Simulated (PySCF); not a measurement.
## Geometry relaxation, with input and output: BH₅O₃

The run: geometry relaxation of BH₅O₃, SMILES OB(O)O.[H][H]. Method and program: PBE0-D3(BJ)/def2-SVPD geometry optimisation, gas phase (PySCF 2.14.0).

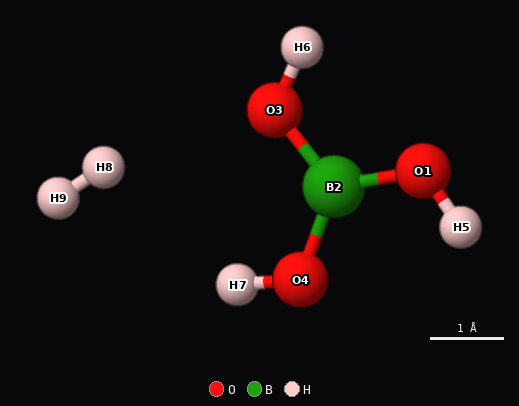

**Figure 1.** The input geometry (ball-and-stick view, seen at a tilt; atoms are numbered from 1 in the order of the input). Bond lengths as drawn: B–O 1.33 to 1.37 Å, H–H 0.76 Å and H–O 0.93 to 0.95 Å.

Input file
```
{"job": {"xc": "PBE0", "basis": "def2-SVPD", "d3": "d3bj", "grid": 2, "kind": "geom", "shake": 0.01}, "charge": 0, "multiplicity": 1, "parts": [{"atoms": "0-6", "charge": 0, "multiplicity": 1}, {"atoms": "7-8", "charge": 0, "multiplicity": 1}]}
O     -1.284043    -0.079436     0.120448
B      0.043224    -0.113191    -0.001614
O      0.738663     1.036029    -0.181863
O      0.722116    -1.303439     0.055796
H     -1.719328    -0.914887     0.223419
H      0.214409     1.831182    -0.204225
H      1.648442    -1.247773    -0.034803
H      3.238792     0.574801    -0.581206
H      3.897506     0.231835    -0.741355
```

The first line tells a small driver script what to run in PySCF; the rest is the geometry in Å.

Machine: 1 CPU thread, shared host.

Launch command:
```bash
OMP_NUM_THREADS=1 python <driver script> task.json out
```

Output
```
step   0  E = -253.22447419  max force = 0.035020
step   1  E = -253.22649684  max force = 0.002772
step   2  E = -253.22665154  max force = 0.002511
step   3  E = -253.22673948  max force = 0.006010
step   4  E = -253.22691831  max force = 0.002718
step   5  E = -253.22695584  max force = 0.001558
step   6  E = -253.22701431  max force = 0.001138
step   7  E = -253.22709574  max force = 0.002062
step   8  E = -253.22713615  max force = 0.001986
step   9  E = -253.22716853  max force = 0.000440
step  10  E = -253.22717143  max force = 0.000126
optimisation converged
```

Trajectory as extended XYZ (Å, eV, eV/Å), 11 frames, from step=0 to step=10
```
9
Properties=species:S:1:pos:R:3:forces:R:3 step=0 energy=-6890.58892
O    -1.2840   -0.0794    0.1205   -1.1449   0.6375   0.0297
B     0.0432   -0.1132   -0.0016    1.2242  -0.5641  -0.0454
O     0.7387    1.0360   -0.1819    0.6204   0.2075  -0.0652
O     0.7221   -1.3034    0.0558   -1.8008  -0.1344   0.1728
H    -1.7193   -0.9149    0.2234   -0.1797  -0.6017   0.0851
H     0.2144    1.8312   -0.2042   -0.2767   0.2311  -0.0023
H     1.6484   -1.2478   -0.0348    1.5719   0.2350  -0.1798
H     3.2388    0.5748   -0.5812   -0.0757   0.0477   0.0090
H     3.8975    0.2318   -0.7414    0.0613  -0.0587  -0.0038
9
Properties=species:S:1:pos:R:3:forces:R:3 step=1 energy=-6890.64396
O    -1.2998   -0.0662    0.1169   -0.0003   0.0361  -0.0189
B     0.0604   -0.1036   -0.0079   -0.1019   0.1308  -0.0015
O     0.7568    1.0590   -0.1910    0.0066  -0.0020   0.0046
O     0.7155   -1.2949    0.0505    0.0802  -0.1425   0.0034
H    -1.6960   -0.9337    0.2260    0.0332  -0.0035   0.0126
H     0.1955    1.8376   -0.2088   -0.0262  -0.0275  -0.0007
H     1.6675   -1.2149   -0.0469    0.0082   0.0491  -0.0137
H     3.3003    0.6561   -0.7403    0.0042  -0.0806   0.0482
H     3.8256    0.1293   -0.5713   -0.0040   0.0401  -0.0339
9
Properties=species:S:1:pos:R:3:forces:R:3 step=2 energy=-6890.64817
O    -1.2995   -0.0663    0.1135    0.0069  -0.0127  -0.0042
B     0.0604   -0.0968   -0.0110   -0.0366   0.0509  -0.0028
O     0.7453    1.0719   -0.1931    0.0383  -0.0006  -0.0032
O     0.7290   -1.2839    0.0455    0.0017  -0.0280  -0.0002
H    -1.6862   -0.9370    0.2291    0.0026  -0.0147   0.0092
H     0.1716    1.8409   -0.2106   -0.0234   0.0075  -0.0029
H     1.6792   -1.1873   -0.0553    0.0171   0.0326  -0.0098
H     3.2882    0.6353   -0.7233   -0.1291   0.0591   0.0060
H     3.8378    0.1333   -0.5824    0.1225  -0.0941   0.0079
9
Properties=species:S:1:pos:R:3:forces:R:3 step=3 energy=-6890.65056
O    -1.3004   -0.0816    0.1036    0.0456  -0.0422   0.0294
B     0.0580   -0.0611   -0.0252    0.1940  -0.2859   0.0026
O     0.7044    1.1278   -0.2051   -0.0171   0.0305  -0.0182
O     0.7822   -1.2253    0.0224   -0.1892   0.2629  -0.0097
H    -1.6395   -0.9685    0.2422   -0.0543  -0.0316  -0.0087
H     0.0906    1.8645   -0.2212    0.0007   0.1185  -0.0101
H     1.7223   -1.0627   -0.0916    0.0403  -0.0460   0.0053
H     3.2324    0.5515   -0.6510    0.2891  -0.1571   0.0184
H     3.8884    0.1452   -0.6281   -0.3090   0.1509  -0.0091
9
Properties=species:S:1:pos:R:3:forces:R:3 step=4 energy=-6890.65542
O    -1.2974   -0.0896    0.1093    0.0121   0.0189   0.0103
B     0.0608   -0.0619   -0.0251    0.0813  -0.1397   0.0050
O     0.7086    1.1278   -0.2085   -0.0741   0.0247  -0.0043
O     0.7788   -1.2244    0.0225   -0.0301   0.1026  -0.0096
H    -1.6405   -0.9769    0.2394    0.0032   0.0053  -0.0076
H     0.1050    1.8743   -0.2231    0.0168   0.0239  -0.0050
H     1.7216   -1.0748   -0.0894    0.0098  -0.0246   0.0013
H     3.2432    0.5630   -0.6556   -0.0811   0.0635   0.0070
H     3.8721    0.1390   -0.6235    0.0622  -0.0745   0.0029
9
Properties=species:S:1:pos:R:3:forces:R:3 step=5 energy=-6890.65645
O    -1.2871   -0.0888    0.1123   -0.0304  -0.0732   0.0133
B     0.0707   -0.0645   -0.0266   -0.0115   0.0801  -0.0095
O     0.7004    1.1351   -0.2131    0.0525  -0.0064  -0.0059
O     0.7915   -1.2223    0.0191    0.0067   0.0452  -0.0060
H    -1.6353   -0.9749    0.2367    0.0004   0.0055   0.0010
H     0.0931    1.8792   -0.2245    0.0061  -0.0418   0.0010
H     1.7352   -1.0786   -0.0929   -0.0049   0.0030  -0.0039
H     3.2447    0.5716   -0.6523   -0.0399   0.0301   0.0099
H     3.8616    0.1275   -0.6228    0.0209  -0.0425   0.0002
9
Properties=species:S:1:pos:R:3:forces:R:3 step=6 energy=-6890.65804
O    -1.2812   -0.0999    0.1144   -0.0137  -0.0207   0.0034
B     0.0756   -0.0542   -0.0314   -0.0157   0.0585  -0.0078
O     0.6929    1.1514   -0.2207    0.0273  -0.0056  -0.0009
O     0.8110   -1.2016    0.0103    0.0239  -0.0137  -0.0011
H    -1.6159   -0.9911    0.2378    0.0080  -0.0017   0.0031
H     0.0791    1.8895   -0.2298   -0.0055  -0.0189   0.0001
H     1.7528   -1.0488   -0.1054   -0.0066   0.0104  -0.0058
H     3.2386    0.5647   -0.6347   -0.0152   0.0206   0.0069
H     3.8545    0.1171   -0.6302   -0.0025  -0.0289   0.0019
9
Properties=species:S:1:pos:R:3:forces:R:3 step=7 energy=-6890.66025
O    -1.2560   -0.1283    0.1190    0.0047   0.0473  -0.0142
B     0.0961   -0.0284   -0.0465   -0.0312   0.0380   0.0025
O     0.6712    1.1968   -0.2421    0.0040  -0.0034   0.0042
O     0.8721   -1.1470   -0.0163    0.0322  -0.1060   0.0061
H    -1.5545   -1.0323    0.2410    0.0168  -0.0117   0.0070
H     0.0339    1.9141   -0.2438   -0.0209   0.0075   0.0005
H     1.8069   -0.9656   -0.1446    0.0033   0.0264  -0.0108
H     3.2287    0.5566   -0.5880    0.0316   0.0003  -0.0062
H     3.8201    0.0784   -0.6458   -0.0405   0.0016   0.0109
9
Properties=species:S:1:pos:R:3:forces:R:3 step=8 energy=-6890.66135
O    -1.2421   -0.1392    0.1201    0.0097   0.0537  -0.0134
B     0.1077   -0.0202   -0.0528   -0.0305   0.0153  -0.0005
O     0.6655    1.2125   -0.2505   -0.0024  -0.0004   0.0057
O     0.8985   -1.1286   -0.0287    0.0228  -0.1021   0.0071
H    -1.5255   -1.0480    0.2426    0.0136  -0.0111   0.0068
H     0.0175    1.9201   -0.2491   -0.0198   0.0150   0.0010
H     1.8296   -0.9337   -0.1643    0.0086   0.0275  -0.0097
H     3.2328    0.5666   -0.5744    0.0365  -0.0144  -0.0091
H     3.7926    0.0530   -0.6454   -0.0386   0.0166   0.0121
9
Properties=species:S:1:pos:R:3:forces:R:3 step=9 energy=-6890.66223
O    -1.2294   -0.1461    0.1192    0.0076   0.0162  -0.0057
B     0.1185   -0.0162   -0.0598   -0.0085  -0.0094   0.0089
O     0.6624    1.2229   -0.2565   -0.0076   0.0024  -0.0015
O     0.9203   -1.1187   -0.0411   -0.0029  -0.0226  -0.0032
H    -1.5009   -1.0581    0.2459    0.0003  -0.0024   0.0023
H     0.0040    1.9213   -0.2514   -0.0023   0.0070   0.0013
H     1.8471   -0.9072   -0.1839    0.0077   0.0095  -0.0034
H     3.2435    0.5821   -0.5688    0.0102  -0.0091  -0.0053
H     3.7617    0.0275   -0.6381   -0.0045   0.0084   0.0066
9
Properties=species:S:1:pos:R:3:forces:R:3 step=10 energy=-6890.66231
O    -1.2324   -0.1435    0.1189    0.0038   0.0000   0.0021
B     0.1160   -0.0186   -0.0585   -0.0034  -0.0065  -0.0042
O     0.6630    1.2193   -0.2548   -0.0031   0.0017   0.0010
O     0.9150   -1.1237   -0.0410   -0.0027   0.0034  -0.0013
H    -1.5071   -1.0545    0.2463   -0.0016   0.0008   0.0009
H     0.0062    1.9194   -0.2494    0.0011   0.0015   0.0016
H     1.8421   -0.9122   -0.1830    0.0023   0.0012  -0.0018
H     3.2451    0.5831   -0.5744    0.0008  -0.0014  -0.0029
H     3.7656    0.0300   -0.6343    0.0027  -0.0006   0.0047
```

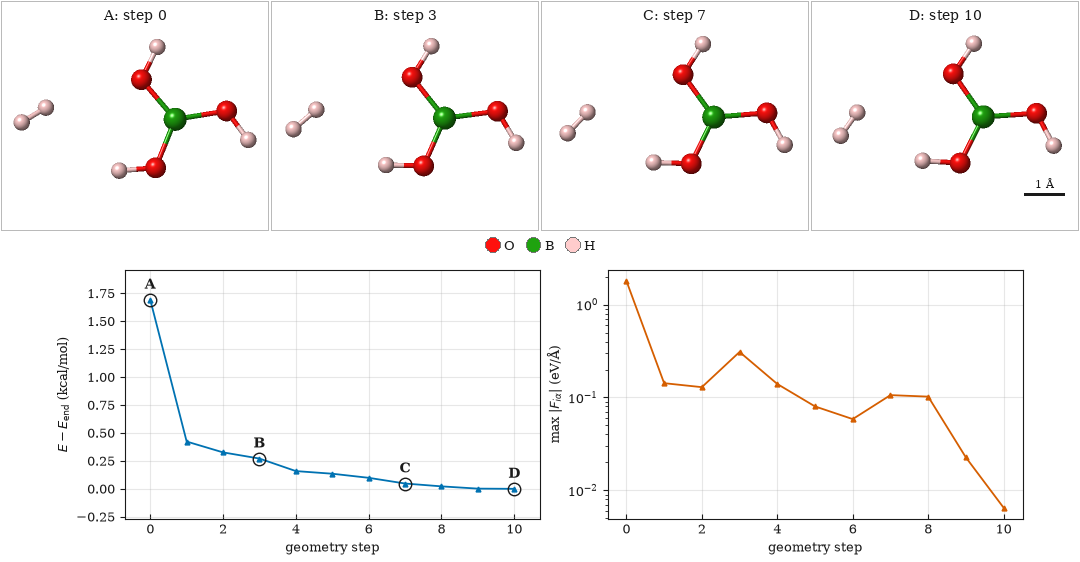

**Figure 2.** Frames of the relaxation (ball-and-stick view, seen at a tilt) above the curves, on which the letters mark them (steps are counted from 0).

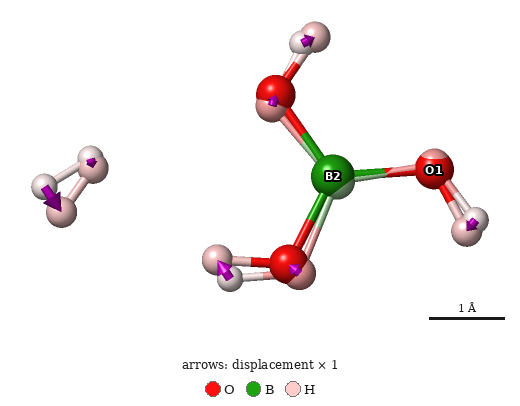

**Figure 3.** Start (faint) and end (solid) with the displacements as pink arrows, at true length (ball-and-stick view, seen at a tilt). The two geometries are laid on each other by the best rigid fit. The largest move after the best rigid fit is that of H9, 0.41 Å. Largest moves by element: H 0.41 Å, O 0.19 Å, B 0.08 Å. Among the contacts that change: O1–B2 1.333 → 1.366 Å, O4–H7 0.932 → 0.961 Å, O1–H5 0.948 → 0.960 Å, B2–O3 1.355 → 1.368 Å. Among the angles that change: B2–O1–H5 116.4° → 112.7°, B2–O3–H6 115.4° → 112.7°. Over 10 geometry steps the energy falls by 1.69 kcal/mol. Largest force component: 1.8 eV/Å at the start, 0.0065 eV/Å at the end. (Atoms are counted from 1 in the order of the input.)

Key numbers

- outcome: converged
- total energy: −253.227171 hartree
- dipole moment: 0.14 D
- point group: C1
- wall time: 56 s
- peak memory: 0.56 GiB

Hardware: one thread of Arm Neoverse V2. The machine was shared with other jobs.
